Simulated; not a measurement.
Wannier-function calculation, with input and output: CdP₂C

The run: Wannier-function calculation of CdP₂C (P-4m2, 4 atoms in the cell). Method and program: maximally localised Wannier functions of PBE bands, plane waves, PAW, no spin polarisation.

The structure was built on a prototype by a generator; it need not be a known phase. The geometry comes from this level: r2SCAN. It belongs to a series of runs on one base structure; here: anion s p. Figures and captions count atoms from 1; the log counts them from 0 in places.

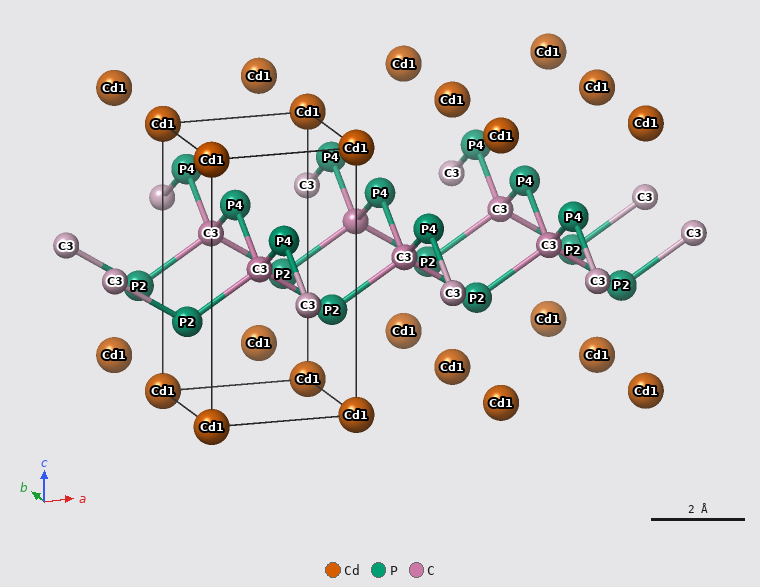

**Figure 1.** The structure (ball-and-stick view of the cell of the calculation, repeated 3 × 2 × 1, seen slightly off an axis; neighbours outside the cell are drawn fainter; atoms are numbered from 1 in the order of the input). An atom can appear more than once, as a periodic image.

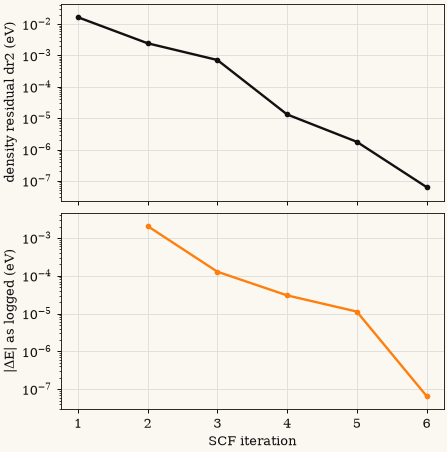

**Figure 2.** Convergence of the self-consistent field: density residual dr2 and size of the energy change against the SCF iteration. The residual falls at every step.

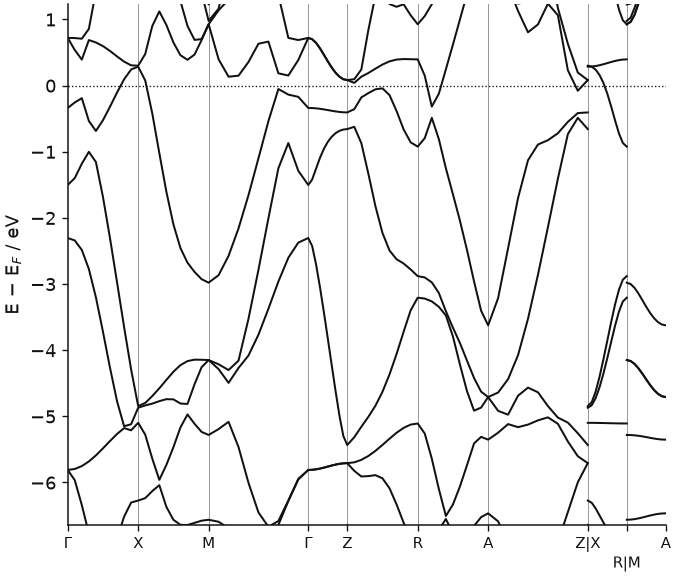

**Figure 3.** Band structure along Γ–X–M–Γ–Z–R–A–Z|X–R|M–A, with energies from the Fermi level. Bands cross the Fermi level: a metal at this level of theory.

These pictures come from the run below.

**Input**
```yaml
crystal:
  lattice:
    - [3.3048442258, 0.0, 0.0]
    - [0.0, 3.3048442258, 0.0]
    - [0.0, 0.0, 5.9718367176]
  atoms:
    - { symbol: Cd, position: [0.0, 0.0, 0.0] }
    - { symbol: P, position: [0.0, 0.5, 0.3265445548] }
    - { symbol: C, position: [0.5, 0.5, 0.5] }
    - { symbol: P, position: [0.5, 0.0, 0.6734554452] }
kpoints:
  mp_grid: { grid: [6, 6, 4] }
  band_path:
    path:
      - [[0.0, 0.0, 0.0], [-1.189272863818e-51, 0.5, 4.850195703939e-67], [0.5, 0.5, 6.867474282837e-33], [0.0, 0.0, 0.0], [6.908315323498e-50, -6.123491455366e-84, 0.5], [6.908315323498e-50, 0.5, 0.5], [0.5, 0.5, 0.5], [6.908315323498e-50, -6.123491455366e-84, 0.5]]
      - [[-1.189272863818e-51, 0.5, 4.850195703939e-67], [6.908315323498e-50, 0.5, 0.5]]
      - [[0.5, 0.5, 6.867474282837e-33], [0.5, 0.5, 0.5]]
    npoints: 10
hamiltonian:
  xc: pbe
scf:
  occupations: { method: fermi_dirac, width: 0.02 }
  n_extra_bands: 6
output:
  forces: false
  stress: false
  eigenvalues: true
  wannier:
    kmesh: [6, 6, 4]
    projections:
      - { species: C, l: s, shell: 2 }
      - { species: C, l: p, shell: 2 }
      - { species: P, l: s, shell: 3 }
      - { species: P, l: p, shell: 3 }
    minimise: true
    write_hr: true
    conv_tol: 1.0e-08
    max_iter: 3000
```

**File wannier.win**
```
! dft wannier90 interface
! projections by site (counted from 0) and shell: 2 2S, 2 2P, 1 3S, 3 3S, 1 3P, 3 3P
! states of the run's bands (counted from 1): 5-5, combinations of 6-28
! their least projectability: 0.6018
num_bands = 12
num_wann  = 12
num_iter  = 2000
conv_tol = 1e-8
conv_window = 5
guiding_centres = true
write_hr = true

begin unit_cell_cart
Ang
             3.3048442258                      0.0                      0.0
                      0.0             3.3048442258                      0.0
                      0.0                      0.0             5.9718367176
end unit_cell_cart

begin atoms_frac
Cd                       0.0                      0.0                      0.0
P                        0.0                      0.5             0.3265445548
C                        0.5                      0.5                      0.5
P                        0.5                      0.0             0.6734554452
end atoms_frac

mp_grid = 6 6 4
```

Command:
```bash
dft run input.yaml --threads 4 --pin off --max-ram 3686MiB --backend cpu --events-out ev --progress --plain --runs-dir out
```

**What the program printed**
```
scf.n_extra_bands = 6 over 17 filled bands (N_el = 34.0): the run solves 23 bands
Engine: dft, aarch64-unknown-linux-gnu
Pseudopotentials: kind: paw
Pseudopotential: Cd, paw, valence charge 20, recommended cutoff 420 eV (normal), Cd.paw
Pseudopotential: P, paw, valence charge 5, recommended cutoff 420 eV (normal), P.paw
Pseudopotential: C, paw, valence charge 4, recommended cutoff 420 eV (normal), C.paw
Functional definition: PBE
  parameter kappa = 0.804
  parameter beta = 0.06672455060314922
  exchange = pbe_x(kappa = kappa, mu = beta*pi^2/3)
  correlation = pbe_c(beta = beta)
Crystal: 4 atoms, lattice volume = 65.224 Å³
Basis set: ecut = 420 eV, 1291 PW (Γ)
Bands: 23, of which v1, the nominal top of the filled ones, is band 17 counted from 1 (16 counted from 0)
Symmetry: 8 space group operations
Space group: P-4m2 (ITA 115), of the structure as read, at distance tolerance 4.0e-5 Å
k-points: 30 of 144 (time reversal used)
Non-local potential: Cd, projectors of the file, l = 0: 3, l = 1: 2, l = 2: 2, l = 3: 1
Non-local potential: P, projectors of the file, l = 0: 2, l = 1: 2, l = 2: 2
Non-local potential: C, projectors of the file, l = 0: 2, l = 1: 2, l = 2: 1
PAW form: soft (Blöchl's): semilocal exchange-correlation on the pseudo side does not see the compensation charge
PAW one-centre angular grid: Cd, 590 points (default); XC on 64 Gauss nodes
PAW one-centre angular grid: P, 110 points (default); XC on 64 Gauss nodes
PAW one-centre angular grid: C, 110 points (default); XC on 64 Gauss nodes
Initial density: superposition of atomic densities (neutral atoms: chi_scale 0, normalization atom), corrected by the library's trained network
Initial wavefunctions: pseudopotential atomic-orbital guess
Functional: x = pbe(κ = 0.804, μ = 0.2195149727645171), c = pbe(β = 0.06672455060314922)
SCF iter   1: F=—  HF=-10014.122008 eV  |F-HF|=—  |Δ(HF+E_count)|=         —  Δρ=5.85e-3  dr2=1.66e-2  ethr=1.77e-3  ⟨swp⟩=6.8  Hψ=3581  notcnv=0
preconditioner: auto → none  [insulator: Δε(μ)=0.130 eV  Ē_g=11.260 eV  σ=0.020 eV  W_gap=0.51  n_scr=16 (ndim 8)  ℏωp=23.4 eV  f_vac=0.000  D(μ)=0.73/eV (n_scr^D=2)  ε∞_Penn≈5.3]
SCF iter   2: F=—  HF=-10014.119953 eV  |F-HF|=—  |Δ(HF+E_count)|=   2.06e-3  Δρ=2.33e-3  dr2=2.45e-3  ethr=4.89e-5  ⟨swp⟩=3.4  Hψ=1427  notcnv=0  defer=36
SCF iter   3: F=—  HF=-10014.120081 eV  |F-HF|=—  |Δ(HF+E_count)|=   1.28e-4  Δρ=9.74e-4  dr2=7.18e-4  ethr=7.20e-6  ⟨swp⟩=2.0  Hψ=934  notcnv=0  defer=36
SCF iter   4: F=—  HF=-10014.120051 eV  |F-HF|=—  |Δ(HF+E_count)|=   3.03e-5  Δρ=1.74e-4  dr2=1.32e-5  ethr=2.11e-6  ⟨swp⟩=2.0  Hψ=842  notcnv=0  defer=36
SCF iter   5: F=—  HF=-10014.120039 eV  |F-HF|=—  |Δ(HF+E_count)|=   1.13e-5  Δρ=5.76e-5  dr2=1.77e-6  ethr=3.87e-8  ⟨swp⟩=2.5  Hψ=1062  notcnv=0  defer=36
SCF iter   6: F=-10014.120039 eV  HF=-10014.120039 eV  |F-HF|=4.70e-8  |Δ(HF+E_count)|=   6.64e-8  Δρ=1.42e-5  dr2=6.38e-8  ethr=2.94e-10  ⟨swp⟩=6.8  Hψ=2934  notcnv=0
SCF 1 converged in 6 iterations: F = -10014.120039 eV  dr2 = 6.38e-8
  greatest PAW one-centre occupation: 1.000 electrons in one spin orbital (limit 2), on the Cd atom at site 0 (counted from 0), in its partial waves of l = 0
NSCF: frozen V_eff on 93 k-points
NSCF: frozen V_eff on 33 k-points
the Wannier pass solved 33 of the 144 points of its mesh, and has the states at the others by symmetry: states obtained by the crystal's operations at points that were solved too leave a residual of 3.05e-13 eV (read by the count's bands and the next), within 6.67e-6 eV
NSCF: frozen V_eff on 33 k-points
the Wannier pass solved 33 of the 144 points of its mesh, and has the states at the others by symmetry: states obtained by the crystal's operations at points that were solved too leave a residual of 4.94e-13 eV (read by the count's bands and the next), within 6.67e-6 eV
SCF converged after 6 iterations
Free energy (F): -10014.120039 eV
Harris-Foulkes:  -10014.120039 eV  (|F-HF|=4.70e-8)
Internal energy: -10014.119144 eV  (E = F + TS)
E sigma→0 (E₀):  -10014.119592 eV
Entropy (-TS):   -0.000895 eV (-0.224 meV/atom)
Fermi energy:    11.043212 eV
--- Per-component energies (eV) ---
  E_band       = -430.258825
  E_kinetic    = 731.427539
  E_local      = -4133.999794  (includes V_loc(G=0)·N_el)
  E_nonlocal   = 126.368151
  E_hartree    = 1903.342999
  E_xc         = -347.750687
  E_vxc        = -402.853582  (∫ρ·V_xc dr)
  E_paw        = -5318.536283  (= ΣΔE_a)
  E_vpaw       = -557.879622  (= ΣTr[D̂ρ^β])
  E_aug_tail   = 0.000025  (compensation charges beyond the density's cutoff)
  E_ewald      = -2974.971095
  E_smearing   = -0.000895  (= −TS)
  E_closure    = -0.000000  (closes the sum)
  Σ components = -10014.120039   (vs F -10014.120039, Δ=0.00e0)
--- Band table (eV; the first three rows and the last of 30) ---
  k-point 0: bands = ["-92.5498", "-53.6237", "-53.6237", "-53.5629", "-5.6581", "-0.9339", "1.1380", "1.2893", "1.4826", "1.4826", "1.7708", "1.9537", "5.2325", "5.2325", "8.7386", "9.5401", "10.7048", "11.7639", "11.7639", "13.1253", "14.6237", "14.6237", "16.1975"]
  k-point 1: bands = ["-92.5498", "-53.6237", "-53.6237", "-53.5629", "-5.6193", "-1.2378", "0.8876", "1.3123", "1.4734", "1.4734", "1.7709", "2.9877", "5.2833", "5.2833", "7.2243", "10.1915", "10.6728", "11.4105", "11.4105", "13.7449", "15.2451", "15.2451", "16.4091"]
  k-point 2: bands = ["-92.5498", "-53.6237", "-53.6237", "-53.5629", "-5.5786", "-1.4966", "0.8087", "1.3164", "1.4643", "1.4643", "1.7709", "4.4016", "5.3354", "5.3354", "5.6097", "10.3854", "10.6372", "11.1263", "11.1263", "14.5193", "15.8819", "15.8819", "16.6505"]
  k-point 29: bands = ["-92.5491", "-53.6319", "-53.6319", "-53.5616", "-2.1547", "-0.7570", "-0.7570", "1.1054", "1.4652", "1.6181", "1.6181", "1.9485", "4.5769", "5.6907", "6.3345", "6.3345", "7.4190", "13.1215", "14.2925", "14.2925", "14.7626", "15.3161", "15.3161"]
Wannier search: line search 1 of at most 3000: gauge-dependent spread (as the search counts it) 6.0772361 Å², largest recent change 2.3e0 Å² and fall left 1.6e-2 Å² against conv_tol 1.0e-8 Å², 0 stops escaped
```

**Summary**

- outcome: converged
- space group (tolerance 0.01 Å): P-4m2 (115)
- electrons treated: 34
- free energy: −10014.1200 eV
- total spread of the Wannier functions: 28.123 Å²
- Fermi energy: 11.043 eV
- band gap: none (metallic)
- hardware: 4 threads of Arm Neoverse V2, 24 GiB of memory available, shared host
- wall time: 5.7 s (CPU time 21 s)
- peak memory: 0.38 GiB
